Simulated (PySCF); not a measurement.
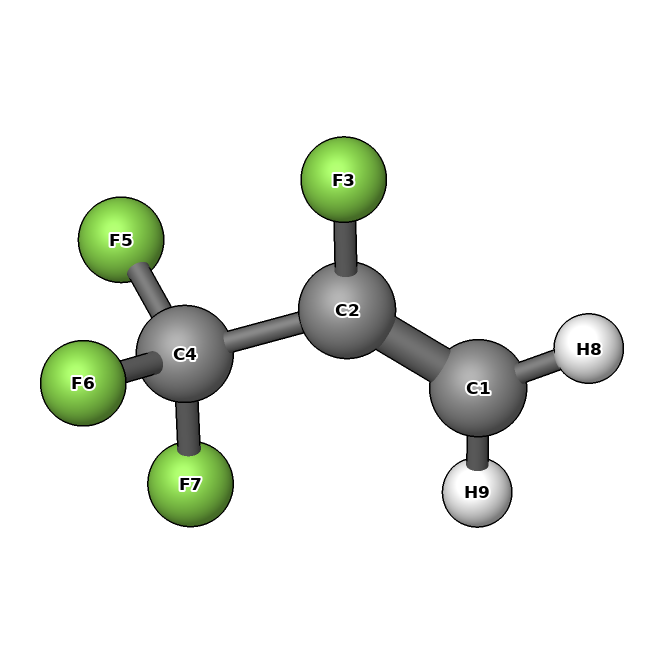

The thickness of each stick grows with its Mayer bond order. The geometry was computed by an optimisation with GFN2-xTB. No frequency run is at hand to confirm it as a minimum. Level of theory: PBE0/pcSseg-1 (PySCF 2.14.0).

### Which bond has the highest Mayer bond order?

C1–C2, 1.89, at a length of 1.318 Å.

List the Mayer bond orders of C1–C2, C1–H8, C1–H9, C2–F3, C2–C4, C4–F5, C4–F7 (one bond of each equivalent set).

| bond | Mayer order | length (Å) |
| --- | --- | --- |
| C1–C2 | 1.89 | 1.318 |
| C1–H8 | 0.93 | 1.075 |
| C1–H9 | 0.94 | 1.074 |
| C2–F3 | 0.98 | 1.340 |
| C2–C4 | 0.96 | 1.515 |
| C4–F5 | 1.01 | 1.338 |
| C4–F7 | 1.01 | 1.339 |

The PBE0/pcSseg-1 NMR shielding run behind this (9 atoms in its input) took 14 s (wall time) on one thread of Arm Neoverse V1, with a peak memory of 0.65 GiB. The host was shared with other jobs, which can slow a run.
